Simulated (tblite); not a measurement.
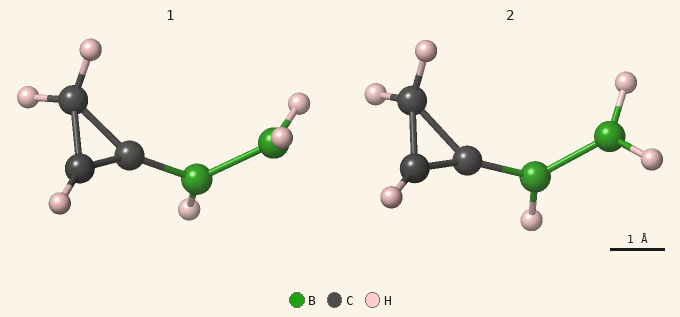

Two geometries of C3H6B2, drawn at one scale. One is the start of a relaxation, the other its converged end. Style: ball-and-stick. Shown at a tilt.

All numbers below come from tblite 0.8.0, GFN2-xTB geometry optimisation, gas phase. 

> Which one is relaxed?

Structure 2 is the relaxed one. Over 53 geometry steps the energy falls by 47.4 kJ/mol. An H atom moves most after the best rigid fit: 0.83 Å. By element the largest moves are H 0.83 Å, B 0.15 Å, C 0.12 Å. Among the contacts that change: B–C 1.555 → 1.505 Å, C–C 1.497 → 1.538 Å, C–H 1.094 → 1.061 Å, B–B 1.661 → 1.630 Å. Bond angles that change, for instance: B–C–C 150.0° → 159.1°, B–B–H 114.4° → 122.6°, H–B–H 122.8° → 114.9°. The run took 0.3 s on 1 thread of Arm Neoverse N1, on a shared host.
